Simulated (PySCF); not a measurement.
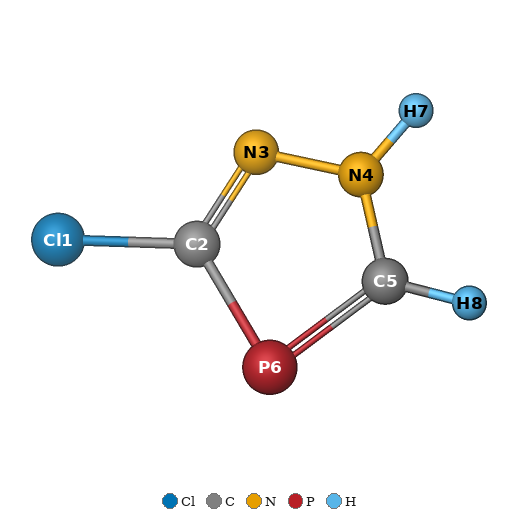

The computed structure is the end point of a GFN2-xTB optimisation. No frequency run is at hand to confirm it as a minimum. Properties computed with B3LYP/pcJ-1 indirect spin-spin coupling, non-relativistic, gas phase (PySCF 2.14.0). Isotopes: 13C, 1H, 15N, 31P.

Give the spin–spin coupling constants of these pairs, with the number of bonds between them: C2/P6, N4/H7, C2/N4, C2/C5, N3/H7, N3/P6, N4/H8, P6/H8, C2/H8, P6/H7, H7/H8.

| pair | bonds apart | J (Hz) |
| --- | --- | --- |
| C2, P6 | 1 | −92.0 |
| N4, H7 | 1 | −112.2 |
| C2, N4 | 2 | −6.9 |
| C2, C5 | 2 | 4.6 |
| N3, H7 | 2 | −12.1 |
| N3, P6 | 2 | 11.7 |
| N4, H8 | 2 | −3.5 |
| P6, H8 | 2 | 41.4 |
| C2, H8 | 3 | 10.8 |
| P6, H7 | 3 | −3.4 |
| H7, H8 | 3 | 4.0 |

The geometry is semi-empirical. Around P such bond lengths and angles can be off by a tenth of an ångström or more and by several degrees, and values that hang on the shape move with them.

Run time: the B3LYP/pcJ-1 indirect spin-spin coupling run behind this (8 atoms in its input) took 52 s of wall time on one thread (processor not recorded).
